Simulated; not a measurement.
# Simulated STM of Pd(110)-(3x1)-S, longbridge site, part 3 of 3

Aim: Tersoff-Hamann images and vacuum spectra of Pd(110)-(3x1)-S, longbridge site.

Plane-wave DFT, PBE, built-in PAW (the session's first sound run).

So far, work function, upper face (eV): step 2 (relaxing the slab) 5.05; step 3 (band densities for the images) 5.07.

### Step 4. Another functional: hamiltonian.xc = "rpbe"

This step: plane-wave DFT, RPBE, built-in PAW; Tersoff-Hamann images, but for the change named below.

The geometry is kept and the functional is RPBE; other changes against the main runs: but for the change named below files.

input.yaml

```yaml
crystal:
  lattice:
    - [3.89, 0.0, 0.0]
    - [0.0, 8.2519361364, 0.0]
    - [0.0, 0.0, 24.0532955901]
  atoms:
    - { symbol: Pd, position: [0.0, 0.0, 0.3533819292] }
    - { symbol: Pd, position: [0.0, 0.33333333, 0.3533819292] }
    - { symbol: Pd, position: [0.0, 0.66666667, 0.3533819292] }
    - { symbol: Pd, position: [0.5, 0.16666667, 0.4105600687] }
    - { symbol: Pd, position: [0.5, 0.5, 0.4105600687] }
    - { symbol: Pd, position: [0.5, 0.83333333, 0.4105600687] }
    - { symbol: Pd, position: [0.0, 0.0, 0.4689440399] }
    - { symbol: Pd, position: [0.0, 0.3336126434, 0.4695991796] }
    - { symbol: Pd, position: [0.0, 0.6663873566, 0.4695991796] }
    - { symbol: Pd, position: [0.5, 0.1672026871, 0.5303016325] }
    - { symbol: Pd, position: [0.5, 0.5, 0.5295966141] }
    - { symbol: Pd, position: [0.5, 0.8327973129, 0.5303016325] }
    - { symbol: Pd, position: [0.0, 0.0, 0.5869084399] }
    - { symbol: Pd, position: [0.0, 0.3369046438, 0.5853316187] }
    - { symbol: Pd, position: [0.0, 0.6630953562, 0.5853316187] }
    - { symbol: S, position: [0.5, 0.0, 0.6313735583] }
kpoints:
  mp_grid: { grid: [16, 8, 1] }
hamiltonian:
  xc: rpbe
scf:
  occupations: { method: fermi_dirac, width: 0.05 }
  convergence: { dr2_threshold: 1.0e-09 }
  n_extra_bands: 31
efield:
  axis: 3
  dipole_correction: true
  ramp_position: 0.97
  ramp_width: 0.06
output:
  band_densities: [{ e_range: [-0.4, 0] }, { e_range: [0, 0.4] }]
  write_potential: true
  write_density: true
  volumetric_format: npy
```

Command:

```sh
$ dft run input.yaml --threads 4 --pin off --max-ram 12288MiB --backend cpu --events-out ev --progress --plain --runs-dir out
```

Numbers of over 12 decimals in the logs are rounded to 6 here.

The log of the run:

```text
[...]
Crystal: 16 atoms, lattice volume = 772.112 Å³
Basis set: ecut = 420 eV, 15143 PW (Γ)
Bands: 169, of which v1, the nominal top of the filled ones, is band 138 counted from 1 (137 counted from 0)
Symmetry: 4 space group operations
[...]
k-points: 45 of 128
[...]
SCF iter   1: F=—  HF=-105609.825092 eV  |F-HF|=—  |Δ(HF+E_count)|=         —  Δρ=7.91e-3  dr2=1.42e0  ethr=1.77e-3  p=-0.038 e·Å  D=-8.85e-3 V/Å  ΔV_dip=0.21 eV  dr2_dipole=1.36e-2  V_vac-E_F(+/−)=4.76/4.55 eV  ⟨swp⟩=7.8  Hψ=32496  notcnv=0  defer=392
[...]
SCF iter  16: F=-105609.760477 eV  HF=-105609.760477 eV  |F-HF|=2.62e-10  |Δ(HF+E_count)|=  3.35e-10  Δρ=1.34e-7  dr2=2.57e-10  ethr=1.00e-12  p=-0.064 e·Å  D=-1.51e-2 V/Å  ΔV_dip=0.36 eV  dr2_dipole=1.07e-12  V_vac-E_F(+/−)=4.94/4.58 eV  ⟨swp⟩=3.0  Hψ=15511  notcnv=0
SCF 1 converged in 16 iterations: F = -105609.760477 eV  dr2 = 2.57e-10
[...]
SCF converged after 16 iterations
Free energy (F): -105609.760477 eV
[...]
Internal energy: -105609.475766 eV  (E = F + TS)
E sigma→0 (E₀):  -105609.618121 eV
Entropy (-TS):   -0.284711 eV (-17.794 meV/atom)
Fermi energy:    2.588515 eV
Dipole field:    D = -0.015082 V/Å  (p = -0.064353 e·Å, saw-weighted, corrected)
Work function:   Φ+ = 4.9430 eV   Φ− = 4.5802 eV
[...]
--- Band table (eV; the first three rows and the last of 45) ---
  k-point 0: bands = [... 134 lower, 2.4030, 2.4620, 2.4638, 2.6581, 2.6617, 2.7390, 2.7410, 2.7964, ... 27 higher]
  k-point 1: bands = [... 134 lower, 2.4585, 2.4704, 2.5846, 2.6912, 2.7135, 2.7531, 2.7783, 2.9817, ... 27 higher]
  k-point 2: bands = [... 134 lower, 2.4768, 2.5369, 2.5911, 2.6248, 2.6548, 2.7716, 2.8058, 3.0612, ... 27 higher]
  k-point 44: bands = [... 134 lower, 2.5667, 2.5976, 2.6223, 2.6647, 2.7040, 2.8042, 3.1307, 3.1952, ... 27 higher]
--- Band densities, each state counted as filled ---
  window                                       electrons  max residual (eV)  cut levels
  e_range: [-0.4, 0]                           15.890625             3.8e-6           0
  e_range: [0, 0.4]                             7.156250             6.5e-5           0
```

It took 5.8 min on 4 threads of Arm Neoverse V2, shared host; peak memory 6.7 GiB.

This step gave:

```
energy at zero smearing        : -105609.6181 eV
work function, upper face      : 4.943 eV
work function, lower face      : 4.580 eV
dipole along the normal        : -0.06435 e·Å
decay constant at -0.4 V       : 1.325 Å⁻¹
decay constant at +0.4 V       : 1.271 Å⁻¹
step between the vacuum levels : 0.3628 eV
```

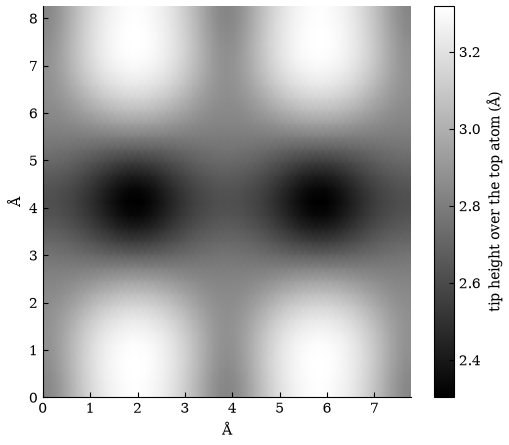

Tip height over the top atom over a1 and a2. Constant current at the density 1.385e-05 e/Å^3, sample bias -0.4 V. The cell is repeated, with its origin at the lower left corner.

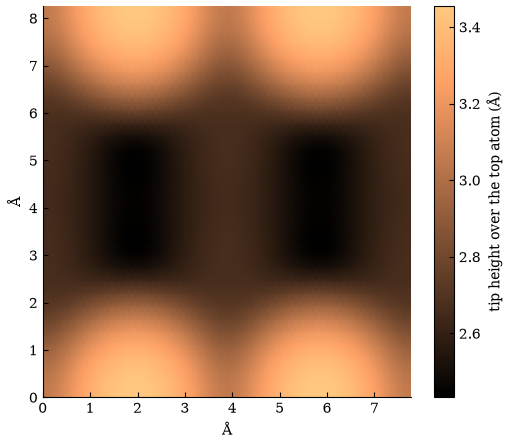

Tip height over the top atom over a1 and a2. Constant current at the density 1.374e-05 e/Å^3, sample bias +0.4 V. The cell is repeated, with its origin at the lower left corner.

The work function comes to 4.94 eV, -0.13 eV from the first level.

### Step 5. Another functional: hamiltonian.xc = "r2scan"

This step: plane-wave DFT, r2SCAN, built-in PAW; Tersoff-Hamann images, but for the change named below.

The geometry is kept and the functional is r2SCAN; other changes against the main runs: but for the change named below files and cutoff 420 → 500.

input.yaml, as its differences from that of step 4:

```diff
@@ -25,3 +25,3 @@
 hamiltonian:
-  xc: rpbe
+  xc: r2scan
 scf:
```

The log of the run:

```text
[...]
Crystal: 16 atoms, lattice volume = 772.112 Å³
Basis set: ecut = 500 eV, 19535 PW (Γ), exchange–correlation on 120×256×720 points (64 copies of the dense FFT grid, shifted against one another)
Bands: 169, of which v1, the nominal top of the filled ones, is band 138 counted from 1 (137 counted from 0)
Symmetry: 4 space group operations
[...]
k-points: 45 of 128
[...]
SCF iter   1: F=—  HF=-105685.961362 eV  |F-HF|=—  |Δ(HF+E_count)|=         —  Δρ=1.24e-2  dr2=1.47e0  dr2_τ=1.64e-1  ethr=1.77e-3  p=-0.038 e·Å  D=-8.85e-3 V/Å  ΔV_dip=0.21 eV  dr2_dipole=5.93e-4  V_vac-E_F(+/−)=5.16/4.94 eV  ⟨swp⟩=7.4  Hψ=33434  notcnv=0  defer=446
[...]
SCF iter  21: F=-105686.079653 eV  HF=-105686.079653 eV  |F-HF|=5.82e-11  |Δ(HF+E_count)|=  1.46e-11  Δρ=1.05e-7  dr2=2.75e-10  dr2_τ=6.01e-12  ethr=1.00e-12  p=-0.079 e·Å  D=-1.84e-2 V/Å  ΔV_dip=0.44 eV  dr2_dipole=6.34e-13  V_vac-E_F(+/−)=5.19/4.75 eV  ⟨swp⟩=6.7  Hψ=15660  notcnv=0
SCF 1 converged in 21 iterations: F = -105686.079653 eV  dr2 = 2.75e-10
[...]
SCF converged after 21 iterations
an eigenvalue changed by more than its tolerance at an iteration that met the thresholds in force, so the SCF went on 2 times, its first undamped step at iteration 17: the last check found none over its tolerance
Free energy (F): -105686.079653 eV
[...]
Internal energy: -105685.812967 eV  (E = F + TS)
E sigma→0 (E₀):  -105685.946310 eV
Entropy (-TS):   -0.266686 eV (-16.668 meV/atom)
Fermi energy:    2.340624 eV
Dipole field:    D = -0.018399 V/Å  (p = -0.078508 e·Å, saw-weighted, corrected)
Work function:   Φ+ = 5.1922 eV   Φ− = 4.7496 eV
[...]
--- Band table (eV; the first three rows and the last of 45) ---
  k-point 0: bands = [... 134 lower, 2.1151, 2.2218, 2.2273, 2.4145, 2.4249, 2.5002, 2.5042, 2.5565, ... 27 higher]
  k-point 1: bands = [... 134 lower, 2.2059, 2.2195, 2.3423, 2.4524, 2.4737, 2.5135, 2.5424, 2.7920, ... 27 higher]
  k-point 2: bands = [... 134 lower, 2.2303, 2.2904, 2.3462, 2.3830, 2.4147, 2.5334, 2.5707, 2.8922, ... 27 higher]
  k-point 44: bands = [... 134 lower, 2.3048, 2.3558, 2.3707, 2.4118, 2.4667, 2.6199, 2.9677, 3.0190, ... 27 higher]
--- Band densities, each state counted as filled ---
  window                                       electrons  max residual (eV)  cut levels
  e_range: [-0.4, 0]                           14.906250             3.6e-6           0
  e_range: [0, 0.4]                             6.750000             1.1e-5           0
```

Run time: 13 min. Hardware: 4 threads; peak memory 9.4 GiB; 51 min of CPU time.

Numbers from this step:

- energy at zero smearing: -105685.9463 eV
- work function, upper face: 5.192 eV
- work function, lower face: 4.750 eV
- dipole along the normal: -0.07851 e·Å
- decay constant at -0.4 V: 1.379 Å⁻¹
- decay constant at +0.4 V: 1.310 Å⁻¹
- step between the vacuum levels: 0.4426 eV

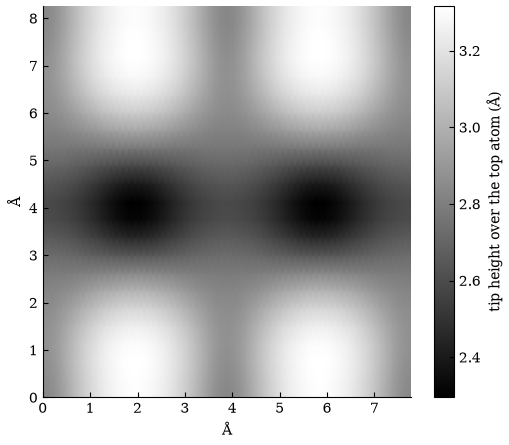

Tip height over the top atom over a1 and a2. Constant current at the density 9.761e-06 e/Å^3, sample bias -0.4 V. The cell is repeated, with its origin at the lower left corner.

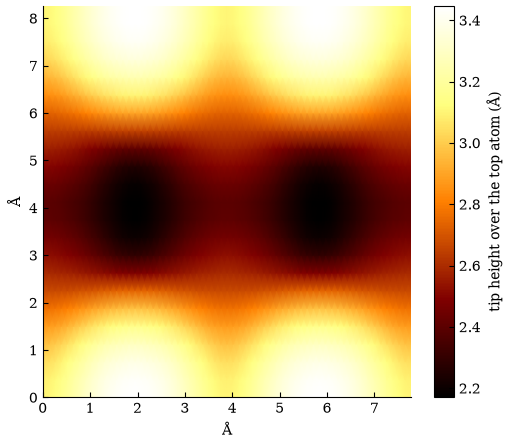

Tip height over the top atom over a1 and a2. Constant current at the density 8.584e-06 e/Å^3, sample bias +0.4 V. The cell is repeated, with its origin at the lower left corner.

The work function comes to 5.19 eV, +0.12 eV from the first level.

### Step 6. The same run with other settings

This step: plane-wave DFT, PBE, built-in PAW; Tersoff-Hamann images.

A run with a changed input: it repeats the earlier run that gave the images with kpoints.mp_grid.grid from [16, 8, 1] to [4, 2, 1]; its output block differs too.

input.yaml, as its differences from that of step 5:

```diff
@@ -23,5 +23,5 @@
 kpoints:
-  mp_grid: { grid: [16, 8, 1] }
+  mp_grid: { grid: [4, 2, 1] }
 hamiltonian:
-  xc: r2scan
+  xc: pbe
 scf:
```

The log of the run:

```text
[...]
Crystal: 16 atoms, lattice volume = 772.112 Å³
Basis set: ecut = 420 eV, 15143 PW (Γ)
Bands: 169, of which v1, the nominal top of the filled ones, is band 138 counted from 1 (137 counted from 0)
Symmetry: 4 space group operations
[...]
k-points: 6 of 8
[...]
SCF iter   1: F=—  HF=-105489.764749 eV  |F-HF|=—  |Δ(HF+E_count)|=         —  Δρ=7.84e-3  dr2=1.76e0  ethr=1.77e-3  p=-0.038 e·Å  D=-8.85e-3 V/Å  ΔV_dip=0.21 eV  dr2_dipole=5.32e-2  V_vac-E_F(+/−)=4.79/4.58 eV  ⟨swp⟩=7.7  Hψ=4446  notcnv=0  defer=55
[...]
SCF iter  15: F=-105489.689875 eV  HF=-105489.689875 eV  |F-HF|=8.73e-11  |Δ(HF+E_count)|=   8.16e-9  Δρ=1.93e-7  dr2=7.25e-10  ethr=1.00e-12  p=-0.059 e·Å  D=-1.39e-2 V/Å  ΔV_dip=0.33 eV  dr2_dipole=3.01e-11  V_vac-E_F(+/−)=5.08/4.75 eV  ⟨swp⟩=15.2  Hψ=4039  notcnv=0
SCF 1 converged in 15 iterations: F = -105489.689875 eV  dr2 = 7.25e-10
[...]
SCF converged after 15 iterations
Free energy (F): -105489.689875 eV
[...]
Internal energy: -105489.440509 eV  (E = F + TS)
E sigma→0 (E₀):  -105489.565192 eV
Entropy (-TS):   -0.249366 eV (-15.585 meV/atom)
Fermi energy:    2.450734 eV
Dipole field:    D = -0.013886 V/Å  (p = -0.059251 e·Å, saw-weighted, corrected)
Work function:   Φ+ = 5.0823 eV   Φ− = 4.7483 eV
[...]
--- Band table (eV; the first three rows and the last of 6) ---
  k-point 0: bands = [... 134 lower, 2.2569, 2.3082, 2.3099, 2.5030, 2.5058, 2.5851, 2.5863, 2.6453, ... 27 higher]
  k-point 1: bands = [... 134 lower, 2.3132, 2.3764, 2.4837, 2.5276, 2.5478, 2.6582, 2.6632, 3.0365, ... 27 higher]
  k-point 2: bands = [... 134 lower, 2.1746, 2.2748, 2.2778, 2.3317, 2.4299, 2.4384, 2.4955, 2.5752, ... 27 higher]
  k-point 5: bands = [... 134 lower, 2.4251, 2.4533, 2.4626, 2.5088, 2.5582, 2.6388, 2.9590, 3.0365, ... 27 higher]
--- Band densities, each state counted as filled ---
  window                                       electrons  max residual (eV)  cut levels
  e_range: [-0.4, 0]                           14.250000             3.5e-6           0
  e_range: [0, 0.4]                             8.000000             4.2e-5           0
```

Wall time 35 s (4 threads); peak memory 2.3 GiB.

```csv
quantity,this run,earlier run,difference
"work function, upper face (eV)",5.082,5.073,0.0091
"work function, lower face (eV)",4.748,4.765,-0.016
dipole along the normal (e·Å),-0.05925,-0.05474,-0.0045
decay constant at -0.4 V (Å⁻¹),1.368,1.344,0.024
"corrugation at -0.4 V, setpoint from 3 Å (Å)",0.8333,1.020,-0.19
decay constant at +0.4 V (Å⁻¹),1.299,1.293,0.0069
"corrugation at +0.4 V, setpoint from 3 Å (Å)",1.097,0.9666,0.13
```

What moves beyond 0.01 in its unit (for the dipole 0.5 % and 5e-5 e·Å, for corrugations under 0.1 Å a tenth of their size): corrugation at -0.4 V, setpoint from 3 Å (-0.187 Å), dipole along the normal (-0.00451 e·Å), corrugation at +0.4 V, setpoint from 3 Å (+0.13 Å), decay constant at -0.4 V (+0.0241 Å⁻¹) and work function, lower face (-0.0163 eV).

The change shows in the results, which are not taken further.

### Step 7. The same run with other settings: hamiltonian.dispersion = "d3bj"

This step: plane-wave DFT, PBE, built-in PAW; Tersoff-Hamann images, but for the change named below.

Another changed input: it repeats the earlier run that gave the images with hamiltonian.dispersion to d3bj; its output block differs too.

input.yaml, as its differences from that of step 6:

```diff
@@ -23,5 +23,6 @@
 kpoints:
-  mp_grid: { grid: [4, 2, 1] }
+  mp_grid: { grid: [16, 8, 1] }
 hamiltonian:
   xc: pbe
+  dispersion: d3bj
 scf:
```

The log of the run:

```text
[...]
Crystal: 16 atoms, lattice volume = 772.112 Å³
Basis set: ecut = 420 eV, 15143 PW (Γ)
Bands: 169, of which v1, the nominal top of the filled ones, is band 138 counted from 1 (137 counted from 0)
Symmetry: 4 space group operations
[...]
k-points: 45 of 128
[...]
SCF iter   1: F=—  HF=-105496.801020 eV  |F-HF|=—  |Δ(HF+E_count)|=         —  Δρ=7.31e-3  dr2=1.56e0  ethr=1.77e-3  p=-0.038 e·Å  D=-8.85e-3 V/Å  ΔV_dip=0.21 eV  dr2_dipole=1.12e-2  V_vac-E_F(+/−)=4.80/4.59 eV  ⟨swp⟩=7.8  Hψ=32751  notcnv=0  defer=407
[...]
SCF iter  16: F=-105496.744362 eV  HF=-105496.744362 eV  |F-HF|=1.89e-10  |Δ(HF+E_count)|=   2.58e-9  Δρ=9.71e-8  dr2=2.83e-10  ethr=1.00e-12  p=-0.055 e·Å  D=-1.28e-2 V/Å  ΔV_dip=0.31 eV  dr2_dipole=2.58e-11  V_vac-E_F(+/−)=5.07/4.76 eV  ⟨swp⟩=19.3  Hψ=30268  notcnv=0
SCF 1 converged in 16 iterations: F = -105496.744362 eV  dr2 = 2.83e-10
[...]
SCF converged after 16 iterations
Free energy (F): -105496.744362 eV
[...]
Internal energy: -105496.458689 eV  (E = F + TS)
E sigma→0 (E₀):  -105496.601525 eV
Entropy (-TS):   -0.285672 eV (-17.855 meV/atom)
Fermi energy:    2.446861 eV
Dipole field:    D = -0.012829 V/Å  (p = -0.054742 e·Å, saw-weighted, corrected)
Work function:   Φ+ = 5.0732 eV   Φ− = 4.7646 eV
[...]
--- Band table (eV; the first three rows and the last of 45) ---
  k-point 0: bands = [... 134 lower, 2.2659, 2.3155, 2.3167, 2.5170, 2.5202, 2.5986, 2.6003, 2.6564, ... 27 higher]
  k-point 1: bands = [... 134 lower, 2.3164, 2.3292, 2.4431, 2.5503, 2.5728, 2.6126, 2.6377, 2.8270, ... 27 higher]
  k-point 2: bands = [... 134 lower, 2.3351, 2.3944, 2.4499, 2.4837, 2.5140, 2.6312, 2.6653, 2.9037, ... 27 higher]
  k-point 44: bands = [... 134 lower, 2.4259, 2.4541, 2.4819, 2.5244, 2.5620, 2.6478, 2.9709, 3.0422, ... 27 higher]
--- Band densities, each state counted as filled ---
  window                                       electrons  max residual (eV)  cut levels
  e_range: [-0.4, 0]                           15.890625             2.4e-6           0
  e_range: [0, 0.4]                             7.375000             3.7e-5           0
```

It took 5.8 min on 4 threads; peak memory 6.7 GiB; 23 min of CPU time.

Numbers from this step:

```
energy at zero smearing        : -105496.6015 eV
work function, upper face      : 5.073 eV
work function, lower face      : 4.765 eV
dipole along the normal        : -0.05474 e·Å
decay constant at -0.4 V       : 1.344 Å⁻¹
decay constant at +0.4 V       : 1.293 Å⁻¹
step between the vacuum levels : 0.3086 eV
```

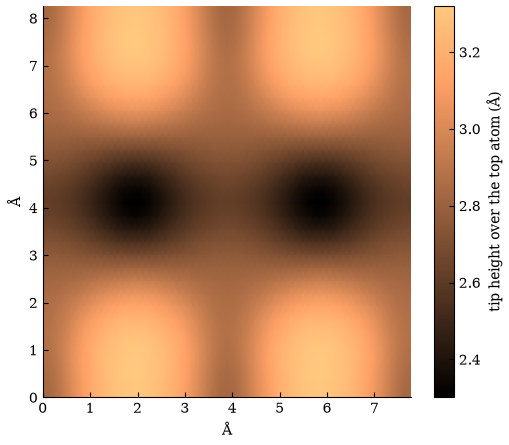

Tip height over the top atom over a1 and a2. Constant current at the density 1.244e-05 e/Å^3, sample bias -0.4 V. The cell is repeated, with its origin at the lower left corner.

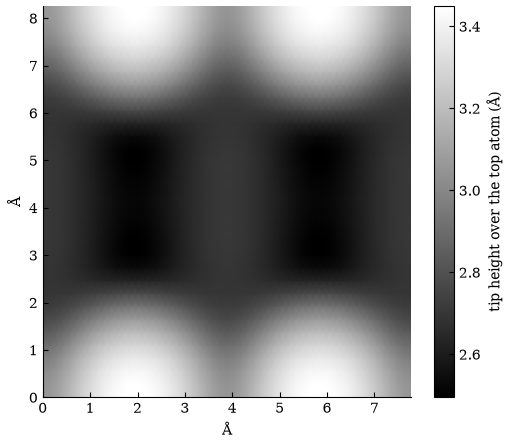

Tip height over the top atom over a1 and a2. Constant current at the density 1.304e-05 e/Å^3, sample bias +0.4 V. The cell is repeated, with its origin at the lower left corner.

```csv
quantity,this run,earlier run,difference
"work function, upper face (eV)",5.073,5.073,1.7e-12
"work function, lower face (eV)",4.765,4.765,-1.3e-12
dipole along the normal (e·Å),-0.05474,-0.05474,-5.4e-13
decay constant at -0.4 V (Å⁻¹),1.344,1.344,-1.2e-9
"corrugation at -0.4 V, setpoint from 3 Å (Å)",1.020,1.020,-1.2e-10
decay constant at +0.4 V (Å⁻¹),1.293,1.293,-4.0e-9
"corrugation at +0.4 V, setpoint from 3 Å (Å)",0.9666,0.9666,4.3e-10
```

Nothing in the table moves by 0.01 in its unit (for the dipole 0.5 % and 5e-5 e·Å).

### Step 8. Summary of results

- work function: 5.07 eV
- filled states, sample bias -0.05 V, setpoint the mean density at 3 Å: corrugation 1.2 Å, highest over S
- filled states, sample bias -0.05 V, setpoint the mean density at 4.5 Å: corrugation 0.79 Å, highest over S
- filled states, sample bias -0.4 V, setpoint the mean density at 3 Å: corrugation 1.0 Å, highest over S
- filled states, sample bias -0.4 V, setpoint the mean density at 4.5 Å: corrugation 0.61 Å, highest over S
- filled states, sample bias -1.2 V, setpoint the mean density at 3 Å: corrugation 0.81 Å, highest over S
- filled states, sample bias -1.2 V, setpoint the mean density at 4.5 Å: corrugation 0.52 Å, highest over S
- empty states, sample bias +0.05 V, setpoint the mean density at 3 Å: corrugation 1.5 Å, highest over S
- empty states, sample bias +0.05 V, setpoint the mean density at 4.5 Å: corrugation 1.00 Å, highest over S
- empty states, sample bias +0.4 V, setpoint the mean density at 3 Å: corrugation 0.97 Å, highest over S
- empty states, sample bias +0.4 V, setpoint the mean density at 4.5 Å: corrugation 0.63 Å, highest over S
- empty states, sample bias +1.2 V, setpoint the mean density at 3 Å: corrugation 0.76 Å, highest over S
- empty states, sample bias +1.2 V, setpoint the mean density at 4.5 Å: corrugation 0.43 Å, highest over S

In words: The bright spots lie over S in the filled states and over S in the empty states, with corrugations from 0.43 to 1.5 Å. Between 3 and 5 Å the density falls as exp(−2κz) with κ from 1.14 to 1.35 Å⁻¹, so the current drops by a factor of 9.8 to 15 per ångström. Windows of 0.1 eV or less hold few states of the mesh, so their images are sensitive to sampling. The Tersoff-Hamann model takes an s-wave tip and leaves out forces between tip and sample. The in-plane cell was held at the value typed in, not relaxed. Spin-orbit coupling is left out, which matters for the bands of elements this heavy.

[Logs are printed without paths, hosts, clocks, repeated set-up lines and the standing remarks that a program may print on its own settings, such as how far it seeks lower states.]

[Hosts, paths, dates, database ids (printed as entryN), source tags and the programs' standing remarks are cut or masked in the printed files.]
